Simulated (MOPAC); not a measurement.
**Run report: C2H2FGe, single-point calculation**

The run: single-point calculation of C2H2FGe, multiplicity 2, SMILES C#[C][GeH][F]. Method and program: PM6-D3H4, ROHF, dispersion D3H4 (MOPAC 23.2.5).

The geometry was optimised with PM6-D3H4.

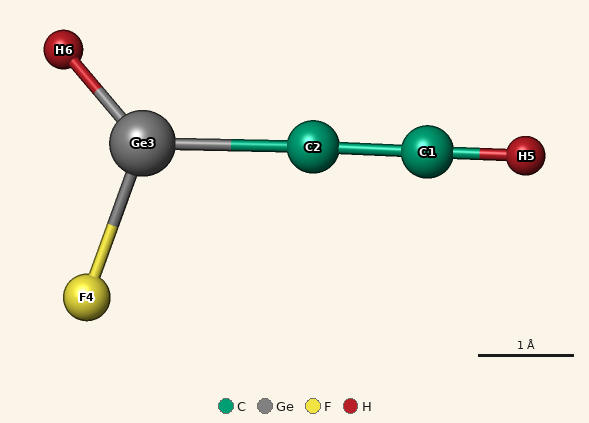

Figure 1. The structure as given in the input (ball-and-stick view, seen on its broad side; atoms are numbered from 1 in the order of the input). Sticks mark near contacts. Bond lengths as drawn: C–C 1.21 Å, C–Ge 1.80 Å, C–H 1.04 Å, F–Ge 1.75 Å and Ge–H 1.48 Å.

Input file (calc.mop)
```
DOUBLET 1SCF RHF PM6-D3H4 THREADS=1 AUX(PRECISION=6)
C2H2FGe charge 0

C -0.234121 1 0.042279 1 -1.725234 1
C 0.057886 1 0.062102 1 -0.554084 1
Ge 0.588935 1 0.014872 1 1.162158 1
F 0.010132 1 -1.468194 1 1.882691 1
H -0.497083 1 0.035649 1 -2.727056 1
H 0.490195 1 1.135432 1 2.126133 1
```

Hardware: 1 thread of Intel Xeon (Granite Rapids), 96 GiB of memory available, shared host.

Command:
```bash
mopac calc.mop
```

What the program printed
```
MOPAC v23.2.5
PM6-D3H4 CALCULATION RESULTS

 *  PM6-D3H4   - CORRECT DISPERSION AND HYDROGEN BOND TERMS USING THE D3H4 METHOD
 *  DOUBLET    - SPIN STATE DEFINED AS A DOUBLET
 *  RHF        - RESTRICTED HARTREE-FOCK CALCULATION
 *  1SCF       - DO 1 SCF AND THEN STOP
 *  THREADS=1  - MULTI-THREADING NOT USED
 *  AUX        - OUTPUT AUXILIARY INFORMATION
DOUBLET 1SCF RHF PM6-D3H4 THREADS=1 AUX(PRECISION=6)
 C2H2FGe charge 0

   ATOM   CHEMICAL          X               Y               Z
  NUMBER   SYMBOL      (ANGSTROMS)     (ANGSTROMS)     (ANGSTROMS)

     1       C         -0.23412100  *   0.04227900  *  -1.72523400  *
     2       C          0.05788600  *   0.06210200  *  -0.55408400  *
     3      Ge          0.58893500  *   0.01487200  *   1.16215800  *
     4       F          0.01013200  *  -1.46819400  *   1.88269100  *
     5       H         -0.49708300  *   0.03564900  *  -2.72705600  *
     6       H          0.49019500  *   1.13543200  *   2.12613300  *

          CARTESIAN COORDINATES

    NO.       ATOM           X           Y           Z

     1         C         -0.2341      0.0423     -1.7252
     2         C          0.0579      0.0621     -0.5541
     3        Ge          0.5889      0.0149      1.1622
     4         F          0.0101     -1.4682      1.8827
     5         H         -0.4971      0.0356     -2.7271
     6         H          0.4902      1.1354      2.1261

           Empirical Formula: C2 H2 Ge F  =     6 atoms

      MOLECULAR POINT GROUP   :   C1

 DOUBLET STATE CALCULATION

      THERE ARE   10 DOUBLY FILLED LEVELS

      RHF CALCULATION, NO. OF DOUBLY OCCUPIED LEVELS = 10

                       NO. OF SINGLY OCCUPIED LEVELS =    1

 -------------------------------------------------------------------------------
 DOUBLET 1SCF RHF PM6-D3H4 THREADS=1 AUX(PRECISION=6)
 C2H2FGe charge 0

     1SCF WAS SPECIFIED, SO BFGS WAS NOT USED
     SCF FIELD WAS ACHIEVED

                              PM6-D3H4 CALCULATION

          FINAL HEAT OF FORMATION =         17.30969 KCAL/MOL =      72.42376 KJ/MOL

          COSMO AREA              =        113.46 SQUARE ANGSTROMS
          COSMO VOLUME            =         99.77 CUBIC ANGSTROMS

          IONIZATION POTENTIAL    =          7.620317 EV          STATE:   1 DOUBLET A
          HOMO (SOMO) LUMO (EV)   =      -11.602 ( -4.651)  0.335
          NO. OF FILLED LEVELS    =         10
          AND NO. OF OPEN LEVELS  =          1
          MOLECULAR WEIGHT        =        117.6262         POINT GROUP:  C1

          MOLECULAR DIMENSIONS (Angstroms)

            Atom       Atom       Distance
            H     6    H     5     5.07323
            F     4    H     6     2.50504
            F     4   Ge     3     0.43526

          SCF CALCULATIONS        =          1

          WALL-CLOCK TIME         =      0.008 SECONDS
          COMPUTATION TIME        =      0.007 SECONDS

   ATOM   CHEMICAL          X               Y               Z
  NUMBER   SYMBOL      (ANGSTROMS)     (ANGSTROMS)     (ANGSTROMS)

     1       C         -0.23412100  *   0.04227900  *  -1.72523400  *
     2       C          0.05788600  *   0.06210200  *  -0.55408400  *
     3      Ge          0.58893500  *   0.01487200  *   1.16215800  *
     4       F          0.01013200  *  -1.46819400  *   1.88269100  *
     5       H         -0.49708300  *   0.03564900  *  -2.72705600  *
     6       H          0.49019500  *   1.13543200  *   2.12613300  *

                             CARTESIAN COORDINATES

   1    C       -0.234121000     0.042279000    -1.725234000
   2    C        0.057886000     0.062102000    -0.554084000
   3   Ge        0.588935000     0.014872000     1.162158000
   4    F        0.010132000    -1.468194000     1.882691000
   5    H       -0.497083000     0.035649000    -2.727056000
   6    H        0.490195000     1.135432000     2.126133000

           Empirical Formula: C2 H2 Ge F  =     6 atoms

      MOLECULAR POINT GROUP   :   C1

                  EIGENVALUES
 -38.71429 -26.55031 -20.27901 -17.60636 -15.16249 -14.76492 -13.63448 -12.96579
 -11.89155 -11.60186  -4.65146   0.33549   1.38218   1.69644   1.79154   2.69346
   5.57797   6.79165

              NET ATOMIC CHARGES AND DIPOLE CONTRIBUTIONS

  ATOM NO.   TYPE          CHARGE      No. of ELECS.   s-Pop       p-Pop
    1          C          -0.126486        4.1265     1.16009     2.96640
    2          C          -0.264325        4.2643     1.17283     3.09150
    3         Ge           0.547822        3.4522     1.20694     2.24524
    4          F          -0.409037        7.4090     1.96466     5.44438
    5          H           0.188471        0.8115     0.81153
    6          H           0.063555        0.9364     0.93644
 DIPOLE           X         Y         Z       TOTAL
 POINT-CHG.     1.298     3.198    -0.709     3.524
 HYBRID        -0.869    -0.402    -0.384     1.032
 SUM            0.429     2.796    -1.093     3.032

          ATOMIC ORBITAL ELECTRON POPULATIONS

     Atom    s        px        py        pz
    1  C   1.16009   0.98025   0.95841   1.02774
    2  C   1.17283   1.01539   1.02977   1.04634
    3 Ge   1.20694   0.87506   0.64974   0.72043
    4  F   1.96466   1.90934   1.63882   1.89621
    5  H   0.81153
    6  H   0.93644

 *                    *
 * JOB ENDED NORMALLY *
 *                    *

 TOTAL JOB TIME:             0.01 SECONDS

 == MOPAC DONE ==
```

Results in brief

- outcome: converged
- heat of formation: 17.31 kcal/mol
- basis functions: 18
- dipole moment: 3.03 D
- peak memory: 0.068 GiB

MOPAC's energies along a path are heats of formation.
